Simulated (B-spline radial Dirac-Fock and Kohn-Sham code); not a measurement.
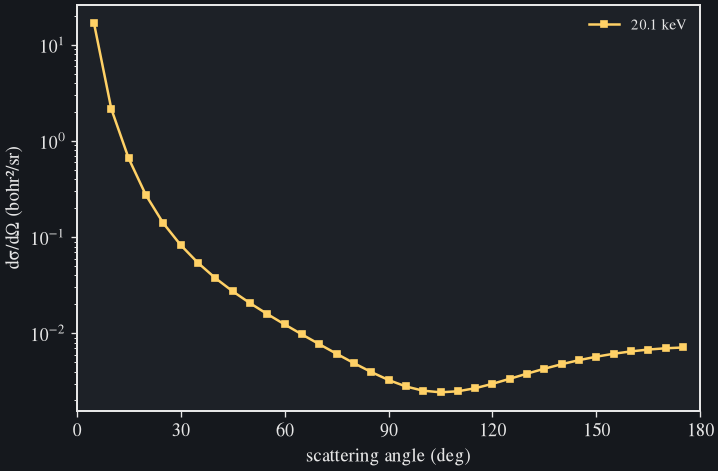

Differential cross section for elastic electron scattering against angle at 20.1 keV, computed at the marked angles. It refers to neutral seaborgium. The calculation used Dirac partial waves in the static Dirac–Fock field with Furness–McCarthy exchange, no polarisation or absorption (a B-spline radial atomic code).

Q: What does this calculation give for the integrated and first transport cross sections at 20.1 keV, and for the share scattered backwards?

A: 2.75 and 0.0874 bohr²; 0.85 % goes into the backward hemisphere.

Q: By what factor does the cross section at 20.1 keV drop from 5° to 175°?

A: From 16.8 to 0.0071 bohr²/sr, a factor of 2400.
